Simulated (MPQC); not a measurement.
**BHOF (SMILES [O]BF): levels of theory compared**

Wanted: a comparison of 3 runs (UHF/def2-SVP, UB3LYP/6-31G**, UPBE0/def2-SVP) of BHOF. 

The calculation is run with MPQC 2.3.1.

### 1 Starting point

The species is BHOF (4 atoms), meant as a doublet with charge 0. As SMILES, `[O]BF`. The shape is that of a GFN2-xTB optimisation.

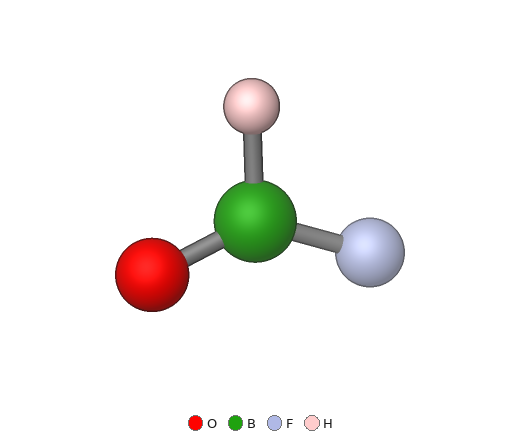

The structure, seen from a chosen angle (oxygen red, boron green, fluorine light blue, hydrogen pink).

### 2 Energy and forces at UHF/def2-SVP (run 1)

File job.in:

```
% emacs should use -*- KeyVal -*- mode
molecule<Molecule>: (
   symmetry = c1
   unit = angstrom
   { atoms geometry } = {
      O  [ 1.191710       0.322860      -0.402670 ]
      B  [ 0.026890       0.054200      -0.053890 ]
      F  [ -1.206310       0.457950      -0.346130 ]
      H  [ -0.012290      -0.835010       0.802690 ]
   }
)
basis<GaussianBasisSet>: (
   name = "def2-SVP"
   molecule = $:molecule
   basisdir = "."
   puream = yes
)
mpqc: (
   checkpoint = no
   savestate = no
   restart = no
   do_energy = yes
   do_gradient = yes
   optimize = no
   mole<UHF>: (
      molecule = $:molecule
      basis = $:basis
      total_charge = 0
      multiplicity = 2
      memory = 1000000000
      print_evals = yes
      print_npa = yes
      maxiter = 120
      value_accuracy = 1e-08
      guess_wavefunction<UHF>: (
         molecule = $:molecule
         total_charge = 0
         multiplicity = 2
         memory = 1000000000
         value_accuracy = 1e-3
         basis<GaussianBasisSet>: (
            name = "STO-3G"
            molecule = $:molecule
         )
      )
   )
)
```

The basis set def2-SVP is read from a file made from the Basis Set Exchange's data (not shown).

Run with:

```sh
$ mpqc job.in > job.out
```

Log:

```text
MPQC: Massively Parallel Quantum Chemistry
[...]
      USCF::init: total charge = 0
[...]
      iter     1 energy = -196.1661315896 delta = 5.10363e-01
[...]
  <S^2>      = 0.762401
  total scf energy = -199.4474036703
[...]
Value of the MolecularEnergy: -199.4474036703
  Gradient of the MolecularEnergy:
      1   -0.0821751342
      2   -0.0343080133
      3    0.0393240419
      4    0.1184756370
      5    0.0549419849
      6   -0.0618886233
      7   -0.0248715829
      8   -0.0144033678
      9    0.0157297468
     10   -0.0114289199
     11   -0.0062306037
     12    0.0068348346
[...]
      symmetry = c1
[...]
      nbasis = 47
[...]
    nalpha = 12
    nbeta = 11
[...]
```

Wall time 3.6 s (1 thread of Arm Neoverse N1, shared host).

### 3 Energy and forces at UB3LYP/6-31G(d,p) (spherical functions) (run 2)

File run.in:

```
molecule<Molecule>: (
    symmetry = c1
    unit = bohr
    { atoms geometry } = {
        O  [ 2.25200552   0.61011698  -0.76093602 ]
        B  [ 0.05081474   0.10242316  -0.10183734 ]
        F  [ -2.27959552   0.86540008  -0.65409090 ]
        H  [ -0.02322473  -1.57794021   1.51686426 ]
    }
)
basis<GaussianBasisSet>: (
    name = "6-31G**"
    molecule = $:molecule
    basisdir = "."
    puream = yes
)
mpqc: (
    checkpoint = no
    savestate = no
    restart = no
    do_energy = yes
    do_gradient = yes
    optimize = no
    mole<UKS>: (
        molecule = $:molecule
        basis = $:basis
        total_charge = 0
        multiplicity = 2
        memory = 1000000000
        print_evals = yes
        print_npa = yes
        maxiter = 120
        value_accuracy = 1e-08
        functional<StdDenFunctional>: ( name = "B3LYP" )
        integrator<RadialAngularIntegrator>: ( grid = xfine )
        guess_wavefunction<UHF>: (
            molecule = $:molecule
            total_charge = 0
            multiplicity = 2
            memory = 1000000000
            value_accuracy = 1e-3
            basis<GaussianBasisSet>: (
                name = "STO-3G"
                molecule = $:molecule
            )
        )
    )
)
```

The basis set 6-31G** is read from a file made from the Basis Set Exchange's data (not shown).

Run with:

```sh
$ mpqc run.in > run.out
```

Log:

```text
MPQC: Massively Parallel Quantum Chemistry
[...]
      USCF::init: total charge = 0
[...]
      iter     1 energy = -196.1661314960 delta = 5.10363e-01
[...]
  Integrated electron density error = 0.001130790023
  iter     1 energy = -200.2263727780 delta = 1.47332e-01
  Integrated electron density error = 0.000641043853
  iter     2 energy = -200.4495895924 delta = 3.22116e-02
[...]
  Integrated electron density error = 0.000000691232
  iter    29 energy = -200.5297371018 delta = 8.01131e-08
  Integrated electron density error = 0.000000691233
  iter    30 energy = -200.5297371017 delta = 2.42973e-08
  Integrated electron density error = 0.000000691232
  iter    31 energy = -200.5297371037 delta = 1.31071e-08
[...]
  <S^2>      = 0.755442
  total scf energy = -200.5297371037
[...]
  Integrated electron density error = 0.000000690240
  Total Gradient:
[...]
Value of the MolecularEnergy: -200.5297371037
  Gradient of the MolecularEnergy:
      1   -0.0636005668
      2   -0.0163208110
      3    0.0206032337
      4    0.0776006237
      5    0.0234286482
      6   -0.0284746900
      7   -0.0025490342
      8   -0.0090393638
      9    0.0088592435
     10   -0.0114510227
     11    0.0019315266
     12   -0.0009877872
[...]
        symmetry = c1
[...]
        nbasis = 47
[...]
      nalpha = 12
      nbeta = 11
[...]
```

It took 57 s on 1 thread of Arm Neoverse N1, shared host.

### 4 Energy and forces at UPBE0/def2-SVP (run 3)

File input.in:

```
molecule<Molecule>: (
    symmetry = c1
    unit = angstrom
    { atoms geometry } = {
        O  [ 1.191710 0.322860 -0.402670 ]
        B  [ 0.026890 0.054200 -0.053890 ]
        F  [ -1.206310 0.457950 -0.346130 ]
        H  [ -0.012290 -0.835010 0.802690 ]
    }
)
basis<GaussianBasisSet>: (
    name = "def2-SVP"
    molecule = $:molecule
    basisdir = "."
    puream = yes
)
mpqc: (
    checkpoint = no
    savestate = no
    restart = no
    do_energy = yes
    do_gradient = yes
    optimize = no
    mole<UKS>: (
        molecule = $:molecule
        basis = $:basis
        total_charge = 0
        multiplicity = 2
        memory = 1000000000
        print_evals = yes
        print_npa = yes
        maxiter = 120
        value_accuracy = 1e-08
        functional<SumDenFunctional>: (
            a0 = 0.25
            coefs = [ 0.75 1 ]
            funcs: [ <PBEXFunctional>: () <PBECFunctional>: () ]
        )
        integrator<RadialAngularIntegrator>: ( grid = xfine )
        guess_wavefunction<UHF>: (
            molecule = $:molecule
            total_charge = 0
            multiplicity = 2
            memory = 1000000000
            value_accuracy = 1e-3
            basis<GaussianBasisSet>: (
                name = "MINI (Huzinaga)"
                molecule = $:molecule
            )
        )
    )
)
```

The basis set def2-SVP is read from a file made from the Basis Set Exchange's data (not shown).

Run with:

```sh
$ mpqc input.in > input.out
```

Log:

```text
MPQC: Massively Parallel Quantum Chemistry
[...]
      USCF::init: total charge = 0
[...]
      iter     1 energy = -197.7696203718 delta = 5.08230e-01
[...]
  Integrated electron density error = 0.000923223839
  iter     1 energy = -199.8655820709 delta = 1.44418e-01
  Integrated electron density error = 0.000634908573
  iter     2 energy = -200.1289757828 delta = 3.18082e-02
[...]
  Integrated electron density error = 0.000001506220
  iter    30 energy = -200.1663029238 delta = 2.87258e-08
  Integrated electron density error = 0.000001506221
  iter    31 energy = -200.1663029336 delta = 1.23644e-08
  Integrated electron density error = 0.000001506220
  iter    32 energy = -200.1663029336 delta = 1.48611e-08
[...]
  <S^2>      = 0.756529
  total scf energy = -200.1663029336
[...]
  Integrated electron density error = 0.000001503863
  Total Gradient:
[...]
Value of the MolecularEnergy: -200.1663029336
  Gradient of the MolecularEnergy:
      1   -0.0559552973
      2   -0.0149213695
      3    0.0186789646
      4    0.0766453007
      5    0.0173553373
      6   -0.0225822643
      7   -0.0087563490
      8   -0.0078117777
      9    0.0081614448
     10   -0.0119336545
     11    0.0053778099
     12   -0.0042581452
[...]
        symmetry = c1
[...]
        nbasis = 47
[...]
      nalpha = 12
      nbeta = 11
[...]
```

Run time: 60 s. Hardware: 1 thread of Arm Neoverse N1, shared host.

### 5 The series

```csv
run,level,integration grid,starting guess,energy (Eh),⟨S²⟩,largest force (eV/Å),wall time
1,UHF/def2-SVP,–,STO-3G,-199.447404,0.762,7.431,3.6 s
2,UB3LYP/6-31G** (spherical functions),xfine,STO-3G,-200.529737,0.755,4.418,57 s
3,UPBE0/def2-SVP,xfine,MINI (Huzinaga),-200.166303,0.757,4.205,60 s
```

### 6 Outcome

| quantity | value |
| --- | --- |
| run 3: total energy | -200.16630 Eh |
| run 3: ⟨S²⟩ | 0.757 |
| run 3: largest force on an atom | 4.205 eV/Å |

Totals of different functionals can't be ranked against each other. All runs together took 2 min, the longest 60 s.
